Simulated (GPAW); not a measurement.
# Collinear magnetic orders of Fe2 Ru2 Fe2 0001 with GPAW, part 2 of 2

Aim: find out whether Fe2 Ru2 Fe2 0001 carries moments, and which collinear order costs least.

GPAW 26.7.0; PBE; plane waves with GPAW's PAW setups, scalar-relativistic.

So far. Step 2 (Order 1, typed as ferro ++++): After 57 cycles the largest moment stands at 2.74 μB.

## Step 3: Run 2 (antiferro ++--)

Another pattern of signs weighs the neighbour shells otherwise.

Input file order2.py:

```python
import json
import numpy as np
from ase import Atoms
from ase.parallel import paropen, parprint
from gpaw import GPAW

atoms = Atoms(['Fe', 'Fe', 'Ru', 'Ru', 'Fe', 'Fe'],
    cell=[[2.706, 0.0, 0.0],
         [-1.353, 2.343465, 0.0],
         [0.0, 0.0, 21.871613]],
    scaled_positions=[[0.0, 0.0, 0.274328],
         [0.333333, 0.666667, 0.359406],
         [0.0, 0.0, 0.450972],
         [0.333333, 0.666667, 0.549028],
         [0.0, 0.0, 0.640594],
         [0.333333, 0.666667, 0.725672]],
    pbc=True,
    magmoms=[2.6, 2.6, 0.0, 0.0, -2.6, -2.6])
atoms.calc = GPAW(mode={'name': 'pw', 'ecut': 450},
    xc='PBE',
    kpts={'size': (20, 20, 1), 'gamma': True},
    occupations={'name': 'fermi-dirac', 'width': 0.05},
    convergence={'density': 1e-05, 'energy': 1e-05},
    maxiter=200,
    mixer={'name': 'pulay', 'beta': 0.03, 'nmaxold': 8, 'weight': 100},
    symmetry={'tolerance': 1e-4},
    txt='order2.txt')
e = atoms.get_potential_energy(force_consistent=True)
res = {'free_energy': e, 'energy_sigma0': atoms.get_potential_energy(), 'fermi_energy': atoms.calc.get_fermi_level()}
res['moments'] = atoms.get_magnetic_moments().tolist()
res['total'] = atoms.get_magnetic_moment()
parprint('site moments (muB):', np.round(res['moments'], 3))
parprint(f"total moment: {res['total']:.3f} muB")
parprint(f'free energy: {e:.6f} eV')
atoms.calc.write('order2.gpw')
with paropen('results.json', 'w') as f:
    json.dump(res, f)
```

On the command line:

```console
$ OMP_NUM_THREADS=1 mpirun -n 4 gpaw python order2.py > order2.log
```

Numbers of over 12 decimals in the logs are rounded to 6 here.

Log:

```text
site moments (muB): [ 2.765  2.233 -0.06   0.06  -2.233 -2.765]
total moment: 0.000 muB
free energy: -52.101123 eV

--- order2.txt ---
Input parameters:
  mode=PW(ecut=450),
  convergence={'density': 1e-05, 'energy': 1e-05},
  kpts=MonkhorstPack(size=(20, 20, 1), gamma=True),
  maxiter=200,
  mixer=Pulay(name='pulay', nmaxold=8, beta=0.03, weight=100, sigma=0.015, g_ss=None),
  occupations=Occupations(name='fermi-dirac', width=0.05),
  symmetry=Symmetry(tolerance=0.0001),
  xc=XC(name='PBE')

Diagonalizing LCAO Hamiltonian
Converting LCAO to pw mode

        Fe

       Fe
        Ru

       Ru
        Fe

       Fe

Atoms  # Å, Bohr magnetons
|   | symbol |         x |        y |         z |    initial magnetic moments |
|---|--------|-----------|----------|-----------|-----------------------------|
| 0 |     Fe |  0.000000 | 0.000000 |  5.999996 | ( 0.0000,  0.0000,  2.6000) |
| 1 |     Fe | -0.000001 | 1.562311 |  7.860789 | ( 0.0000,  0.0000,  2.6000) |
| 2 |     Ru |  0.000000 | 0.000000 |  9.863485 | ( 0.0000,  0.0000,  0.0000) |
| 3 |     Ru | -0.000001 | 1.562311 | 12.008128 | ( 0.0000,  0.0000,  0.0000) |
| 4 |     Fe |  0.000000 | 0.000000 | 14.010824 | ( 0.0000,  0.0000, -2.6000) |
| 5 |     Fe | -0.000001 | 1.562311 | 15.871617 | ( 0.0000,  0.0000, -2.6000) |

Unit cell  # Å
| periodic |         x |        y |         z |   lengths |     angles |
|----------|-----------|----------|-----------|-----------|------------|
|      yes |  2.706000 | 0.000000 |  0.000000 |  2.706000 |  90.000000 |
|      yes | -1.353000 | 2.343465 |  0.000000 |  2.706000 |  90.000000 |
|      yes |  0.000000 | 0.000000 | 21.871613 | 21.871613 | 119.999997 |

Number of symmetries: 6

BZ-sampling:
  Number of BZ points: 400
  Number of IBZ points: 44

  Monkhorst-Pack size: [20, 20, 1]
  Monkhorst-Pack shift: [0.025, 0.025, 0.0]

Plane wave coefficients: 3039
Cutoff: 450.000000 eV

Spin-components: 2 (collinear spins)
Bands:           43
Projectors:      36
Spin-degeneracy: 1
Datatype:        complex128

Parallelization:
  kpt:    4
  domain: 1
  band:   1

Density:
  Valence electrons: 64.0
  Components: 2
  Grid points: [ 14  14 108]
  Charge: 0.0  # |e|

Potential:
  Grid points: [ 14  14 108]

[... setups left out ...]
Reference energy: -384968.068366  # eV

eigensolver:
  PPCG
  Converge bands: occupied
  niter=2

density mixing:
  Pulay-Mixer
  Linear mixing parameters: 0.03
  Old densities: 8
  Fourier metric: weight=100, sigma=0.015

occupation numbers:
  Fermi-Dirac:
    width: 0.0500  # eV

poisson solver:
  ecut: 3600.000000  # eV

xc functional:
  name: PBE with 2 nearest neighbor stencil

convergence criteria:
- Maximum integral of absolute [dens]ity change: 1e-05 electrons / valence electron
- Maximum [total energy] change in last 3 cyles: 1e-05 eV / valence electron
- Maximum integral of absolute [eigenst]ate change: 4e-08 eV^2 / valence electron
maximum number of iterations: 200

SCF iterations
|iter     |      energy | eigst |  dens |  magmom |
|---------|-------------|-------|-------|---------|
|iter:   1|       0s |  -60.338111 | +0.30 |       |  -0.0000|
|iter:   2|       4s |  -58.520270 | -0.28 | -0.65 |  -0.0000|
|iter:   3|       8s |  -53.786550 | -0.96 | -0.71 |  -0.0000|
|iter:   4|      12s |  -53.257724 | -1.92 | -0.98 |  -0.0004|
|iter:   5|      16s |  -53.084335 | -1.49 | -1.03 |  +0.0079|
|iter:   6|      20s |  -52.023222 | -1.25 | -0.93 |  +0.0034|
|iter:   7|      24s |  -52.090397 | -2.62 | -1.25 |  +0.0034|
|iter:   8|      28s |  -52.066273 | -3.25 | -1.22 |  +0.0034|
|iter:   9|      32s |  -51.937304 | -1.55 | -1.23 |  +0.0009|
|iter:  10|      36s |  -51.916566 | -2.83 | -1.52 |  +0.0013|
[... 39 iterations left out ...]
|iter:  50|     176s |  -52.067197c| -7.74c| -4.52 |  +0.0000|
|iter:  51|     178s |  -52.067198c| -7.76c| -4.69 |  +0.0000|
|iter:  52|     180s |  -52.067199c| -8.14c| -4.77 |  +0.0000|
|iter:  53|     181s |  -52.067199c| -8.54c| -4.78 |  +0.0000|
|iter:  54|     183s |  -52.067199c| -8.76c| -4.82 |  +0.0000|
|iter:  55|     185s |  -52.067199c| -8.64c| -4.84 |  +0.0000|
|iter:  56|     187s |  -52.067198c| -8.96c| -4.92 |  +0.0000|
|iter:  57|     189s |  -52.067198c| -9.08c| -4.97 |  +0.0000|
|iter:  58|     191s |  -52.067198c| -9.47c| -5.00 |  +0.0000|
|iter:  59|     193s |  -52.067198c| -9.06c| -5.02c|  +0.0000|

Converged in 59 steps
Energy contributions relative to reference atoms: (reference = -384968.068366)

Energy contributions:
  Kinetic:          32.286813
  Coulomb:         -33.360519
  Zero:              0.164006
  External:          0.000000
  Xc:              -51.123572
  Entropy:          -0.067851
  Spinorbit:         0.000000
  ----------------------------
  Free energy:     -52.101123
  Extrapolated:    -52.067198

dipole moment: (-18.770482, -15.346887, -0.000436)  # |e|*Ang

Total magnetic moment: (0.000000, 0.000000, 0.000006)

Local magnetic moments
|        x |        y |         z |
|----------|----------|-----------|
| 0.000000 | 0.000000 |  2.765119 |  # Fe   0
| 0.000000 | 0.000000 |  2.233071 |  # Fe   1
| 0.000000 | 0.000000 | -0.060037 |  # Ru   2
| 0.000000 | 0.000000 |  0.060037 |  # Ru   3
| 0.000000 | 0.000000 | -2.233067 |  # Fe   4
| 0.000000 | 0.000000 | -2.765120 |  # Fe   5

Fermi level: 4.122
Eigenvalues  # (at kpt = [-0.000, -0.000, 0.000])
| band index |      eig [eV] | occ [0-1] |      eig [eV] | occ [0-1] |
|------------|---------------|-----------|---------------|-----------|
|          0 |       -68.872 |     1.000 |       -68.872 |     1.000 |
|        ... |               |           |               |           |
|         26 |         2.398 |     1.000 |         2.398 |     1.000 |
|         27 |         3.126 |     1.000 |         3.126 |     1.000 |
|         28 |         3.126 |     1.000 |         3.126 |     1.000 |
|         29 |         3.539 |     1.000 |         3.539 |     1.000 |
|         30 |         3.539 |     1.000 |         3.539 |     1.000 |
|         31 |         3.619 |     1.000 |         3.619 |     1.000 |
|         32 |         3.854 |     0.995 |         3.854 |     0.995 |
|         33 |         3.854 |     0.995 |         3.854 |     0.995 |
|         34 |         4.235 |     0.094 |         4.235 |     0.094 |
|         35 |         4.235 |     0.094 |         4.235 |     0.094 |
|         36 |         4.293 |     0.032 |         4.293 |     0.032 |
|         37 |         4.642 |     0.000 |         4.642 |     0.000 |
|         38 |         4.931 |     0.000 |         4.931 |     0.000 |
|         39 |         4.931 |     0.000 |         4.931 |     0.000 |
|         40 |         5.293 |     0.000 |         5.293 |     0.000 |
|         41 |         5.563 |     0.000 |         5.563 |     0.000 |
|         42 |         5.563 |     0.000 |         5.563 |     0.000 |

No gap
No difference between direct/indirect transitions
```

Elapsed: 3.3 min, on 4 MPI ranks of Arm Neoverse V2, shared host; peak memory 1 GiB.

Spin moment in the augmentation sphere by atom:

| atom | spin moment in the augmentation sphere (μB) |
| --- | --- |
| Fe1 | 2.77 |
| Fe2 | 2.23 |
| Ru3 | -0.06 |
| Ru4 | 0.06 |
| Fe5 | -2.23 |
| Fe6 | -2.77 |

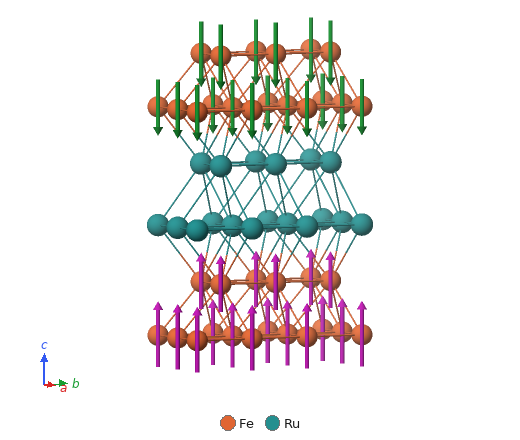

Spin moment in the augmentation sphere as arrows, the longest 2.77 μB. Up and down stand for the sign. Arrows give size and sign along the axis of quantisation, drawn up and down the page. The two directions have two colours. 2×3×1 cells are drawn. Some periodic images of atoms are drawn too.

Read from the output:

| Property | Result |
| --- | --- |
| magnetization | 0 μB |
| final state | antiferromagnetic |

It lies 2.01 meV a seeded atom over the first start, and its largest moment is 2.77 μB against 2.74 μB.

## Step 4: The states side by side

These are free energies at a smearing of 0.05 eV, so its entropy term is in the differences. They are divided by the number of seeded atoms, so that cells of unlike size compare.

Orders:

| start | final state | typed order kept | energy over the lowest (meV a seeded atom) | largest site moment (μB) | net moment (μB a primitive cell) | mesh matched | CPU time (s) |
| --- | --- | --- | --- | --- | --- | --- | --- |
| ferro ++++ | ferromagnetic | yes | 0 | 2.743 | 9.834 | yes | 922.2 |
| antiferro ++-- | antiferromagnetic | yes | 2.015 | 2.765 | 0 | yes | 802.6 |

## Step 5: Results

| Property | Result |
| --- | --- |
| lowest state found | ferromagnetic (typed ferro ++++) |
| largest site moment | 2.74 μB |
| next state | antiferromagnetic, 2.01 meV a seeded atom higher |

**Reading.** The lowest state found is ferromagnetic, reached from the start ferro ++++, with moments up to 2.74 μB. The two lowest states lie so close that the mesh, the functional or spin–orbit coupling could swap them. Only 2 starts are shown; other collinear patterns, canted and longer-period orders are not.

[Logs and program files are shortened in this print: banners, set-up blocks, solver, clock and traceback lines can be left out without a mark of their own.]

[Logs are printed without paths, hosts, clocks, repeated set-up lines and the standing remarks that a program may print on its own settings, such as how far it seeks lower states.]

[Hosts, paths, dates, database ids (printed as entryN), source tags and the programs' standing remarks are cut or masked in the printed files.]

[Where a cell is said to come from a database of computed structures, the database is the Materials Project.]
